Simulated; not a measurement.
# 4-layer 1T-MgI2 (AA) in a perpendicular field

Aim: how the 4-layer 1T-MgI2 (AA) screens a field along its normal, and what the field does to its bands. A positive field points along +c.

Method: plane-wave DFT, PBE-D3(BJ), built-in PAW (set soft_1); PAW set soft_1.

### 1. The structure

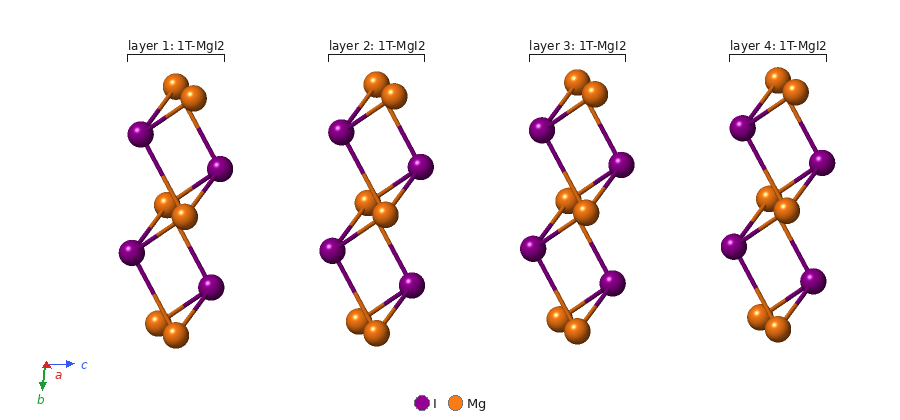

The starting structure, seen from the side, with the c axis across the page (iodine purple, magnesium orange). 1×2×1 cells are drawn. Some periodic images of atoms are drawn too.

The cell holds 12 atoms: 8 I and 4 Mg. Its edges and angles: a = 4.200 Å, b = 4.200 Å, c = 71.568 Å, α = 90.0°, β = 90.0°, γ = 120.0°. Regions: layer 1: 1T-MgI2, 3 atoms (2 I and 1 Mg); layer 2: 1T-MgI2, 3 atoms (2 I and 1 Mg); layer 3: 1T-MgI2, 3 atoms (2 I and 1 Mg); layer 4: 1T-MgI2, 3 atoms (2 I and 1 Mg). Vacuum lies along c.

### 2. Relaxation

The starting cell is a guess, so the in-plane lattice and the atoms are relaxed first, with the slab cut off from its images along the normal.

The input, input.yaml:

```yaml
crystal:
  lattice:
    - [4.2, 0.0, 0.0]
    - [-2.1, 3.6373066959, 0.0]
    - [0.0, 0.0, 71.5684143424]
  atoms:
    - { symbol: I, position: [0.6666666667, 0.3333333333, 0.3583983275] }
    - { symbol: Mg, position: [0.0, 0.0, 0.3765075982] }
    - { symbol: I, position: [0.3333333333, 0.6666666667, 0.394616869] }
    - { symbol: I, position: [0.6666666667, 0.3333333333, 0.4407265953] }
    - { symbol: Mg, position: [0.0, 0.0, 0.4588358661] }
    - { symbol: I, position: [0.3333333333, 0.6666666667, 0.4769451368] }
    - { symbol: I, position: [0.6666666667, 0.3333333333, 0.5230548632] }
    - { symbol: Mg, position: [0.0, 0.0, 0.5411641339] }
    - { symbol: I, position: [0.3333333333, 0.6666666667, 0.5592734047] }
    - { symbol: I, position: [0.6666666667, 0.3333333333, 0.605383131] }
    - { symbol: Mg, position: [0.0, 0.0, 0.6234924018] }
    - { symbol: I, position: [0.3333333333, 0.6666666667, 0.6416016725] }
  periodic: [true, true, false]
kpoints:
  mp_grid: { grid: [12, 12, 1] }
hamiltonian:
  xc: pbe
  dispersion: d3bj
  pseudopotentials: { kind: paw, paw: { folder: soft_1 } }
scf:
  occupations: { method: fermi_dirac, width: 0.05 }
  convergence: { dr2_threshold: 1.0e-09 }
relax:
  f_tol: 0.004
  max_steps: 90
  cell: {}
output:
  write_potential: true
  write_density: true
  volumetric_format: npy
```

Run with:

```
$ dft run input.yaml --threads 4 --pin off --max-ram 12288MiB --backend cpu --events-out ev --progress --plain --runs-dir out
```

Numbers of over 12 decimals in the logs are rounded to 6 here.

What it wrote:

```text
Warning: relax.cell: scf.convergence.dr2_threshold = 1e-9 eV is looser than the 1.30979070902e-10 eV advised for a relaxation that steers and ends on the stress (1e-10 eV for each atom of the cell: 12, times the square of relax.cell.stress_2d_tol = 0.05 N/m over 30.3 Å (the atoms' height at the walk's start and 5 Å past either face), 1.652e-2 GPa, over a crystal's default 0.05). What an SCF threshold leaves in a stress goes as its square root, and in the free energy as the threshold itself, and one threshold admits the most on a small cell: [figures from the program's tests cut] Set scf.convergence.dr2_threshold to 1.30979070902e-10 eV or tighter. [rest of the remark cut]
Engine: dft, x86_64-unknown-linux-gnu
Pseudopotentials: kind: paw
Pseudopotential: I, paw, valence charge 17, recommended cutoff 420 eV (normal), soft_1/I.paw
Pseudopotential: Mg, paw, valence charge 10, recommended cutoff 420 eV (normal), soft_1/Mg.paw
Functional definition: PBE
  parameter kappa = 0.804
  parameter beta = 0.066725
  exchange = pbe_x(kappa = kappa, mu = beta*pi^2/3)
  correlation = pbe_c(beta = beta)
Crystal: 12 atoms, lattice volume = 1093.328 Å³
Basis set: ecut = 420 eV, 21017 PW (Γ), exchange–correlation on 60×60×960 points (8 copies of the dense FFT grid, shifted against one another)
Bands: 106, of which v1, the nominal top of the filled ones, is band 88 counted from 1 (87 counted from 0)
Symmetry: 12 space group operations
Space group: P-3m1 (ITA 164), of the structure as read, at distance tolerance 1.0e-4 Å
k-points: 19 of 144
Non-local potential: I, projectors of the file, l = 0: 2, l = 1: 2, l = 2: 2, l = 3: 1
Non-local potential: Mg, projectors of the file, l = 0: 3, l = 1: 2, l = 2: 1
PAW form: soft (Blöchl's): semilocal exchange-correlation on the pseudo side does not see the compensation charge
PAW one-centre angular grid: I, 590 points (default); XC on 64 Gauss nodes
PAW one-centre angular grid: Mg, 110 points (default); XC on 64 Gauss nodes
Initial density: superposition of atomic densities (neutral atoms: chi_scale 0, normalization atom)
Initial wavefunctions: pseudopotential atomic-orbital guess
Functional: x = pbe(κ = 0.804, μ = 0.219515), c = pbe(β = 0.066725)
iter 1 solved again at ethr=1.09e-3 eV; its pass at ethr=3.10e-3 eV (dr2=1.92e0 eV) is discarded
SCF iter   1: F=—  HF=-67812.775229 eV  |F-HF|=—  |Δ(HF+E_count)|=         —  Δρ=1.06e-2  dr2=1.91e0  ethr=1.09e-3  ⟨swp⟩=5.1  Hψ=16806  notcnv=0  defer=1
preconditioner: auto → Resta (q_TF=auto, 2.012 Å⁻¹)  ε∞=1.7  [insulator: Δε(μ)=3.071 eV  Ē_g=10.704 eV  σ=0.050 eV  W_gap=1.00  n_scr=182 (ndim 8)  ℏωp=9.0 eV  f_vac=0.666  D(μ)=0.00/eV (n_scr^D=0)  ε∞_Penn≈1.7  vacuum switching on, ρ_ref=8.3e-3 e/Å³]
SCF iter   2: F=—  HF=-67812.418156 eV  |F-HF|=—  |Δ(HF+E_count)|=   3.57e-1  Δρ=5.12e-3  dr2=3.34e-1  ethr=1.08e-3  ⟨swp⟩=4.6  Hψ=3318  notcnv=0  defer=15
SCF iter   3: F=—  HF=-67812.391432 eV  |F-HF|=—  |Δ(HF+E_count)|=   2.67e-2  Δρ=1.09e-3  dr2=1.33e-2  ethr=1.90e-4  ⟨swp⟩=4.1  Hψ=3611  notcnv=0  defer=80
SCF iter   4: F=—  HF=-67812.394526 eV  |F-HF|=—  |Δ(HF+E_count)|=   3.09e-3  Δρ=2.83e-4  dr2=1.52e-3  ethr=7.57e-6  ⟨swp⟩=4.1  Hψ=4654  notcnv=0  defer=82
SCF iter   5: F=—  HF=-67812.394480 eV  |F-HF|=—  |Δ(HF+E_count)|=   4.67e-5  Δρ=9.97e-5  dr2=2.13e-4  ethr=8.63e-7  ⟨swp⟩=3.0  Hψ=3751  notcnv=0  defer=83
SCF iter   6: F=—  HF=-67812.394505 eV  |F-HF|=—  |Δ(HF+E_count)|=   2.57e-5  Δρ=3.62e-5  dr2=5.49e-5  ethr=1.21e-7  ⟨swp⟩=3.1  Hψ=3312  notcnv=0  defer=83
SCF iter   7: F=—  HF=-67812.394488 eV  |F-HF|=—  |Δ(HF+E_count)|=   1.69e-5  Δρ=1.40e-5  dr2=1.71e-6  ethr=3.12e-8  ⟨swp⟩=2.7  Hψ=2467  notcnv=0  defer=85
SCF iter   8: F=—  HF=-67812.394094 eV  |F-HF|=—  |Δ(HF+E_count)|=   3.94e-4  Δρ=4.94e-6  dr2=5.33e-7  ethr=9.72e-10  ⟨swp⟩=3.0  Hψ=4146  notcnv=0  defer=85
SCF iter   9: F=—  HF=-67812.394095 eV  |F-HF|=—  |Δ(HF+E_count)|=   5.98e-8  Δρ=2.39e-6  dr2=1.24e-7  ethr=3.03e-10  ⟨swp⟩=3.1  Hψ=3181  notcnv=0  defer=85
SCF iter  10: F=—  HF=-67812.394095 eV  |F-HF|=—  |Δ(HF+E_count)|=   1.74e-8  Δρ=7.91e-7  dr2=1.15e-8  ethr=7.02e-11  ⟨swp⟩=3.2  Hψ=3703  notcnv=0  defer=85
SCF iter  11: F=-67812.394095 eV  HF=-67812.394095 eV  |F-HF|=5.82e-11  |Δ(HF+E_count)|=   9.56e-9  Δρ=2.36e-7  dr2=7.83e-10  ethr=1.00e-12  ⟨swp⟩=9.9  Hψ=14270  notcnv=0
SCF 1 converged in 11 iterations: F = -67812.394095 eV  dr2 = 7.83e-10
  greatest PAW one-centre occupation: 1.000 electrons in one spin orbital (limit 2), on the Mg atom at site 7 (counted from 0), in its partial waves of l = 0
relax step   1: F+E_penalty+E_count = -67812.39409458 eV  Δ(F+E_penalty+E_count) = +0.000e0 eV  max|allowed force component| = 2.319e0 eV/Å  Δτ_max = 0.0000 Å  P = +16.468 N/m  Ω = 1093.328 Å³  fix = [c, alpha, beta]  reactions: c +0.000 N/m  (11 SCF iters, accepted)
Crystal: 12 atoms, lattice volume = 1112.539 Å³
Basis set: ecut = 420 eV, 21665 PW (Γ), exchange–correlation on 60×60×960 points (8 copies of the dense FFT grid, shifted against one another)
Initial density: handed on by an earlier stage of this run
Initial wavefunctions: those handed on with the density
iter 1 solved again at ethr=8.82e-5 eV; its pass at ethr=3.10e-3 eV (dr2=1.55e-1 eV) is discarded
SCF iter   1: F=—  HF=-67814.659207 eV  |F-HF|=—  |Δ(HF+E_count)|=         —  Δρ=3.27e-3  dr2=1.45e-1  ethr=8.82e-5  ⟨swp⟩=7.3  Hψ=13928  notcnv=0  defer=11
preconditioner: auto → Resta (q_TF=auto, 2.006 Å⁻¹)  ε∞=1.8  [insulator: Δε(μ)=2.897 eV  Ē_g=10.236 eV  σ=0.050 eV  W_gap=1.00  n_scr=182 (ndim 8)  ℏωp=8.9 eV  f_vac=0.662  D(μ)=0.00/eV (n_scr^D=0)  ε∞_Penn≈1.8  vacuum switching on, ρ_ref=7.6e-3 e/Å³]
SCF iter   2: F=—  HF=-67814.636481 eV  |F-HF|=—  |Δ(HF+E_count)|=   2.27e-2  Δρ=1.52e-3  dr2=1.73e-2  ethr=8.23e-5  ⟨swp⟩=5.5  Hψ=3922  notcnv=0  defer=72
SCF iter   3: F=—  HF=-67814.638080 eV  |F-HF|=—  |Δ(HF+E_count)|=   1.60e-3  Δρ=6.72e-4  dr2=3.88e-3  ethr=9.81e-6  ⟨swp⟩=2.4  Hψ=2773  notcnv=0  defer=99
SCF iter   4: F=—  HF=-67814.639449 eV  |F-HF|=—  |Δ(HF+E_count)|=   1.37e-3  Δρ=1.49e-4  dr2=1.75e-3  ethr=2.20e-6  ⟨swp⟩=3.0  Hψ=3005  notcnv=0  defer=99
SCF iter   5: F=—  HF=-67814.639171 eV  |F-HF|=—  |Δ(HF+E_count)|=   2.78e-4  Δρ=6.44e-5  dr2=4.54e-5  ethr=9.96e-7  ⟨swp⟩=2.7  Hψ=2533  notcnv=0  defer=100
SCF iter   6: F=—  HF=-67814.639172 eV  |F-HF|=—  |Δ(HF+E_count)|=   9.25e-7  Δρ=1.72e-5  dr2=1.12e-5  ethr=2.58e-8  ⟨swp⟩=3.5  Hψ=3137  notcnv=0  defer=100
SCF iter   7: F=—  HF=-67814.638775 eV  |F-HF|=—  |Δ(HF+E_count)|=   3.96e-4  Δρ=6.64e-6  dr2=7.94e-7  ethr=6.36e-9  ⟨swp⟩=2.9  Hψ=2768  notcnv=0  defer=134
[...]
relax step  11: F+E_penalty+E_count = -67815.46761100 eV  Δ(F+E_penalty+E_count) = -6.329e-3 eV  max|allowed force component| = 2.395e-2 eV/Å  Δτ_max = 0.0925 Å  P = +0.035 N/m  Ω = 1055.361 Å³  energy of the carried Pulay correction = +1.014e-3 eV  fix = [c, alpha, beta]  reactions: c +0.000 N/m  (9 SCF iters, accepted)
relax step  12: F+E_penalty+E_count = -67815.46794727 eV  Δ(F+E_penalty+E_count) = -3.363e-4 eV  max|allowed force component| = 4.228e-3 eV/Å  Δτ_max = 0.0114 Å  P = +0.023 N/m  Ω = 1054.985 Å³  energy of the carried Pulay correction = +1.024e-3 eV  fix = [c, alpha, beta]  reactions: c +0.000 N/m  (8 SCF iters, accepted)
relax step  13: F+E_penalty+E_count = -67815.46791480 eV  Δ(F+E_penalty+E_count) = +3.247e-5 eV  max|allowed force component| = 5.332e-3 eV/Å  Δτ_max = 0.0047 Å  P = -0.087 N/m  Ω = 1055.965 Å³  energy of the carried Pulay correction = +9.977e-4 eV  fix = [c, alpha, beta]  (8 SCF iters, rejected (line search))
relax step  14: F+E_penalty+E_count = -67815.46796878 eV  Δ(F+E_penalty+E_count) = -2.151e-5 eV  max|allowed force component| = 1.257e-3 eV/Å  Δτ_max = 0.0024 Å  P = +0.006 N/m  Ω = 1055.143 Å³  energy of the carried Pulay correction = +1.020e-3 eV  fix = [c, alpha, beta]  reactions: c +0.000 N/m  (6 SCF iters, accepted)
Initial wavefunctions: pseudopotential atomic-orbital guess (no wavefunctions were taken with the density)
iter 1 solved again at ethr=1.77e-6 eV; its pass at ethr=3.10e-3 eV (dr2=3.12e-3 eV) is discarded
SCF iter   1: F=—  HF=-67815.466777 eV  |F-HF|=—  |Δ(HF+E_count)|=         —  Δρ=1.66e-5  dr2=7.62e-7  ethr=1.77e-6  ⟨swp⟩=8.0  Hψ=19539  notcnv=0  defer=8
eigensolver tolerance schedule: the retry pair's looser diagonalisation over-reported the residual by 4088.89 of it (diagonalisation noise at an unbounded share of the residual, at the tolerance the schedule requests for it); recorded, not acted on — ethr = c·dr2/N_el stays at c = 1.0e-1
SCF iter   2: F=—  HF=-67815.466969 eV  |F-HF|=—  |Δ(HF+E_count)|=   1.92e-4  Δρ=6.76e-6  dr2=1.12e-7  ethr=4.33e-10  ⟨swp⟩=5.2  Hψ=6530  notcnv=0  defer=7
SCF iter   3: F=—  HF=-67815.466969 eV  |F-HF|=—  |Δ(HF+E_count)|=   2.62e-7  Δρ=2.89e-6  dr2=2.08e-8  ethr=6.34e-11  ⟨swp⟩=3.0  Hψ=4261  notcnv=0  defer=7
SCF iter   4: F=—  HF=-67815.466969 eV  |F-HF|=—  |Δ(HF+E_count)|=   6.47e-8  Δρ=7.66e-7  dr2=2.08e-9  ethr=1.18e-11  ⟨swp⟩=3.4  Hψ=3459  notcnv=0  defer=7
SCF iter   5: F=—  HF=-67815.466969 eV  |F-HF|=—  |Δ(HF+E_count)|=   3.54e-9  Δρ=1.82e-7  dr2=1.22e-9  ethr=1.00e-12  ⟨swp⟩=32.6  Hψ=17129  notcnv=0
SCF iter   6: F=-67815.466969 eV  HF=-67815.466969 eV  |F-HF|=5.82e-10  |Δ(HF+E_count)|=   1.16e-9  Δρ=4.56e-8  dr2=3.29e-11  ethr=1.00e-12  ⟨swp⟩=8.9  Hψ=10027  notcnv=0
SCF 15 converged in 6 iterations: F = -67815.466969 eV  dr2 = 3.29e-11
relax step  15: F+E_penalty+E_count = -67815.46696909 eV  Δ(F+E_penalty+E_count) = +9.997e-4 eV  max|allowed force component| = 1.284e-3 eV/Å  Δτ_max = 0.0000 Å  P = +0.007 N/m  Ω = 1055.143 Å³  fix = [c, alpha, beta]  reactions: c +0.000 N/m  stress off target by 7.23e-3 N/m on what of the cell is left free  SCF on the basis re-selected at this cell (its energy is not comparable with the rows above)  (6 SCF iters)
basis re-selected at this cell: Δ(F+E_penalty+E_count) = +9.997e-4 eV, ΔP = +0.001 N/m vs the last step (what re-selecting the basis moved, of the pressure what is left beyond the Pulay correction that the steps carried, after the strain that the cell walked since its last selection, with what the two solves' SCF thresholds leave and, on support functions, any second-order correction that the steps lacked; it is no m [...]
WARN: The output density's exchange-correlation potential varies sharply where the density is thin. Do not read a vacuum level from v_tot or v_xc, or from such a field of the output density. On a cell that repeats whose density bears no net charge and no dipole along the vacuum's axis use v_es (v_loc + v_h of the components); under efield.dipole_correction with no amplitude use v_es + v_field, which holds any externa [...]
SCF converged after 6 iterations
Free energy (F): -67815.466969 eV
Harris-Foulkes:  -67815.466969 eV  (|F-HF|=5.82e-10)
Internal energy: -67815.466969 eV  (E = F + TS)
E sigma→0 (E₀):  -67815.466969 eV
Fermi energy:    -4.508751 eV
--- Per-component energies (eV) ---
  E_band       = -6466.827018
  E_kinetic    = 1558.339151
  E_local      = -1715031.079127  (includes V_loc(G=0)·N_el)
  E_nonlocal   = 1707.651688
  E_hartree    = 854572.280701
  E_xc         = -971.136987
  E_vxc        = -1027.645326  (∫ρ·V_xc dr)
  E_paw        = -39482.097179  (= ΣΔE_a)
  E_vpaw       = -2818.629558  (= ΣTr[D̂ρ^β])
  E_aug_tail   = -0.020554  (compensation charges beyond the density's cutoff)
  E_ewald      = 829834.127070
  E_disp       = -3.531732  (pairwise vdW)
  E_smearing   = -0.000000  (= −TS)
  E_closure    = 0.000000  (closes the sum)
  Σ components = -67815.466969   (vs F -67815.466969, Δ=0.00e0)
--- Forces (eV/Å), atoms counted from 1 ---
  atom   1  I     -0.00000000    -0.00000000    -0.00085164
  atom   2  Mg    -0.00000000     0.00000000     0.00076598
  atom   3  I      0.00000000     0.00000000    -0.00104689
  atom   4  I     -0.00000000    -0.00000000     0.00071541
  atom   5  Mg     0.00000000    -0.00000000    -0.00010719
  atom   6  I      0.00000000     0.00000000     0.00128441
  atom   7  I     -0.00000000    -0.00000000    -0.00128441
  atom   8  Mg    -0.00000000     0.00000000     0.00010719
  atom   9  I      0.00000000     0.00000000    -0.00071541
  atom  10  I     -0.00000000    -0.00000000     0.00104689
  atom  11  Mg     0.00000000    -0.00000000    -0.00076598
  atom  12  I      0.00000000     0.00000000     0.00085164
  max |Σ_I F_I| component: 9.31e-18 eV/Å
--- 2D stress c σ (N/m, compression-positive) ---
        0.007228      -0.000000       0.000000
        0.000000       0.007228      -0.000000
        0.000000      -0.000000       0.000000
  P = ½ c Tr σ = 0.0072 N/m
--- Band table (eV; the first three rows and the last of 19) ---
  k-point 0: bands = [... 84 lower, -6.3353, -6.3353, -6.3200, -6.3200, -2.4481, -2.2355, -1.9211 (-1.9211°), -1.6370 (-1.6370°), ... 14 higher]
  k-point 1: bands = [... 84 lower, -6.3891, -6.3824, -6.3494, -6.3288, -2.1403, -1.9713, -1.7122 (-1.7122°), -1.4789 (-1.4789°), ... 14 higher]
  k-point 2: bands = [... 84 lower, -6.4718, -6.4494, -6.4192, -6.3883, -1.6625 (-1.6625°), -1.6105 (-1.6105°), -1.5237 (-1.5237°), -1.4324 (-1.4324°), ... 14 higher]
  k-point 18: bands = [... 84 lower, -7.0623, -7.0623, -6.8968, -6.8968, -2.3329, -2.1113, -1.8128, -1.5446, ... 14 higher]
  ° read free of the cell's end (the report's vacuum.weakly_bound_levels)
--- Relaxed structure (14 steps of the walk, 13 accepted, 1 SCFs on fresh bases) ---
  F+E_penalty+E_count = -67815.46696909 eV   max|allowed force component| = 1.284e-3 eV/Å   (the final SCF, on the basis selected at the relaxed cell)
  cell:  # Å, volume = 1055.1429 Å³
    - [4.126004, 0.0, 0]
    - [-2.063002, 3.573224, 0]
    - [0, 0, 71.5684143424]
  atoms:
    - { symbol: I, position: [0.666667, 0.333333, 0.333217] }
    - { symbol: Mg, position: [0, 0, 0.356723] }
    - { symbol: I, position: [0.333333, 0.666667, 0.380178] }
    - { symbol: I, position: [0.666667, 0.333333, 0.428823] }
    - { symbol: Mg, position: [0, 0, 0.452253] }
    - { symbol: I, position: [0.333333, 0.666667, 0.475681] }
    - { symbol: I, position: [0.666667, 0.333333, 0.524319] }
    - { symbol: Mg, position: [0, 0, 0.547747] }
    - { symbol: I, position: [0.333333, 0.666667, 0.571177] }
    - { symbol: I, position: [0.666667, 0.333333, 0.619822] }
    - { symbol: Mg, position: [0, 0, 0.643277] }
    - { symbol: I, position: [0.333333, 0.666667, 0.666783] }
```

Run time: 4.9 min. Hardware: 4 threads of AMD EPYC 9R14 (Zen 4), shared host; peak memory 3.2 GiB; 19 min of CPU time.

The steps of the relaxation:

| step | energy less that of the first step (eV) | largest force component (eV/Å) | volume (Å³) |
| --- | --- | --- | --- |
| 1 | 0.0000 | 2.3192 | 1093.33 |
| 2 | -2.2447 | 0.8306 | 1112.54 |
| 3 | -2.5296 | 0.3697 | 1113.29 |
| 4 | -2.6875 | 0.2627 | 1103.20 |
| 5 | -2.8070 | 0.1223 | 1091.95 |
| 6 | -2.9049 | 0.0833 | 1081.76 |
| 7 | -2.9771 | 0.0686 | 1071.69 |
| 8 | -3.0269 | 0.1132 | 1061.36 |
| 9 | -3.0535 | 0.0764 | 1065.51 |
| 10 | -3.0672 | 0.0934 | 1050.63 |
| 11 | -3.0735 | 0.0239 | 1055.36 |
| 12 | -3.0739 | 0.0042 | 1054.99 |
| 13 | -3.0738 | 0.0053 | 1055.97 |
| 14 | -3.0739 | 0.0013 | 1055.14 |
| 15* | -3.0729 | 0.0013 | 1055.14 |

Relaxation steps marked * repeat the geometry before them on a plane-wave basis chosen anew for their cell, so energy and pressure can jump there. Relaxation step 13 was tried and not accepted.

Forces are held to the 12 operations that the run works with; a distortion that breaks them can't arise in this run.

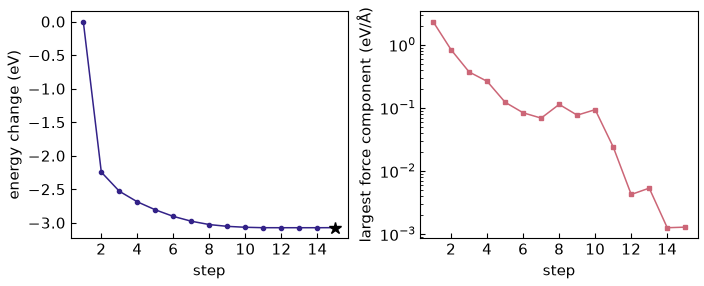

Energy and largest force along the relaxation. Stars mark steps on a basis chosen anew.

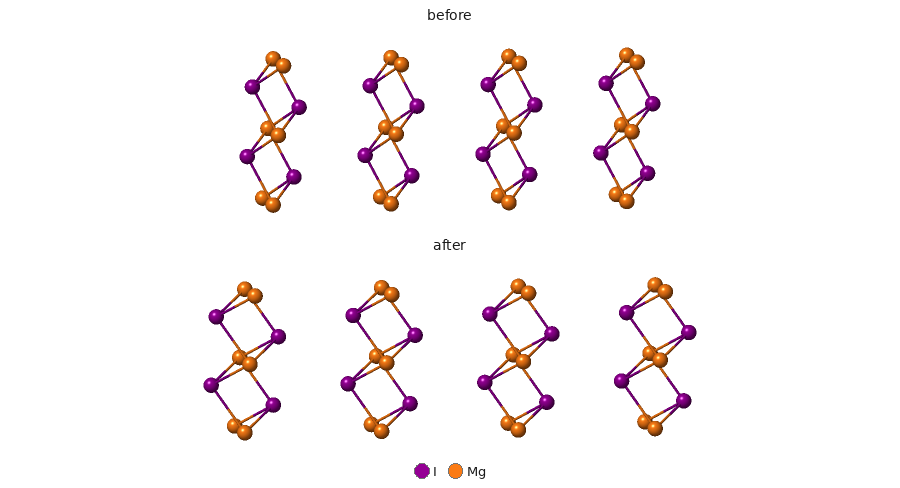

Before and after, at one scale.

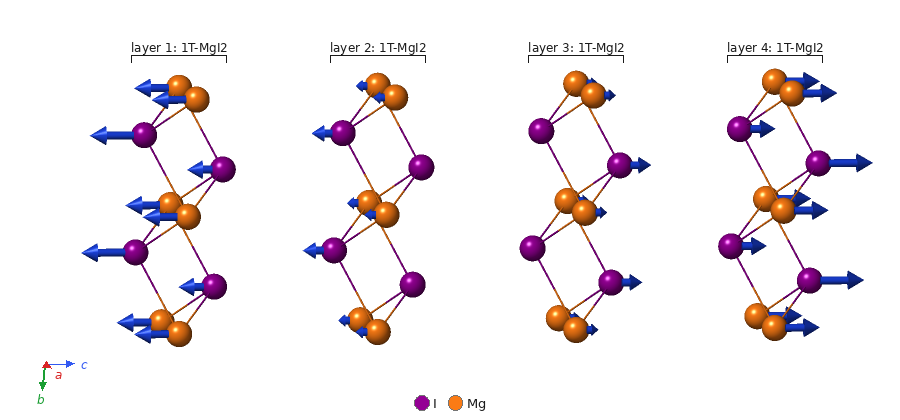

Displacements in the relaxation, scaled, measured against the changing cell; the longest in the cell stands for 1.80 Å. 1×2×1 cells are drawn. Some periodic images of atoms are drawn too.

```csv
cell as run,before,after,change
a (Å),4.200,4.126,-1.8 %
b (Å),4.200,4.126,-1.8 %
```

The atoms that moved most (Å, along periodic axes as changes of fractional coordinates times the final cell, across vacuum about the mean position):

```csv
atom,dx,dy,dz,length
I1,0.000,0.000,-1.802,1.802
I12,0.000,0.000,1.802,1.802
Mg2,0.000,0.000,-1.416,1.416
Mg11,0.000,0.000,1.416,1.416
I10,0.000,0.000,1.033,1.033
I3,0.000,0.000,-1.033,1.033
I9,0.000,0.000,0.852,0.852
I4,0.000,0.000,-0.852,0.852
```

Numbers from this step:

| Quantity | Value |
| --- | --- |
| gap on the k-mesh | 3.584 eV |

The lattice constant a goes from 4.200 to 4.126 Å.

(Part 1 of 3 ends here.)

[Logs are printed without paths, hosts, clocks, repeated set-up lines and the standing remarks that a program may print on its own settings, such as how far it seeks lower states.]

[Hosts, paths, dates, database ids (printed as entryN), source tags and the programs' standing remarks are cut or masked in the printed files.]

[Maps of the electrostatic potential energy from the program leave out the sawtooth potential of an applied field or a dipole correction, so their vacuum need not be flat; planar profiles and work functions include it.]
